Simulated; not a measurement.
```xyz
12

C    -2.0021    0.1119    1.0452
Hf    0.8298   -0.2495   -0.5782
O     1.7321   -0.0880    1.1146
O     1.6610   -1.4990   -1.7760
O     0.6162    1.5030   -1.3432
S    -1.4109   -1.1659   -0.1272
H    -2.8950   -0.2840    1.5490
H    -1.2522    0.3436    1.8164
H    -2.2800    1.0361    0.5187
H     2.2669   -0.0453    1.9032
H     2.1756   -2.0299   -2.3796
H     0.5586    2.3670   -1.7429
```

Geometry: PBE0-D4/def2-SVP; core potentials replace the inner electrons of Hf.

The calculation used isolated molecule in a Gaussian basis; Kohn-Sham density functional theory, functional PBE0.

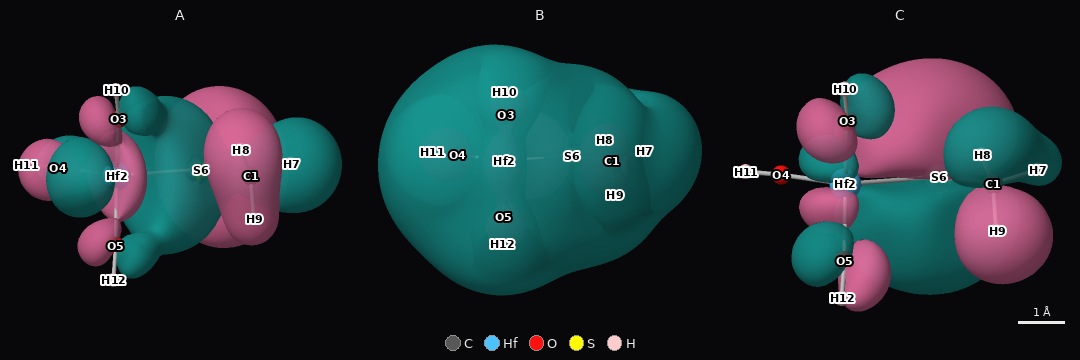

CH$_{6}$HfO$_{3}$S. Three frontier orbitals at ±0.03 Å⁻³ᐟ² (teal and pink are the two phases), in no order.

Q: Which picture is the HOMO−1, the HOMO and the LUMO?

A: A is the HOMO−1 (−7.43 eV). It lies mainly on S6 (about 65 %), Hf2 (about 15 %) and C1 (about 5 %); largely a lone pair of S6. C is the HOMO (−6.49 eV). It lies mainly on S6 (about 75 %) and Hf2 (about 10 %); largely a lone pair of S6. B is the LUMO (−0.32 eV). Its weight (Hirshfeld) is mainly on Hf2 (about 50 %), S6 (about 10 %), C1 (about 10 %) and O4 (about 5 %).

Q: What is the HOMO–LUMO gap?

A: 6.17 eV between the orbital energies.

The run behind this (12 atoms in its input) took 11 s of wall time on 2 threads of Arm Neoverse V1. Launch command: `dft run input.yaml --threads 2 --pin off --max-ram 6090MiB --events-out events.jsonl --progress --plain --runs-dir runs`. The host was shared with other jobs. The program was a development build.
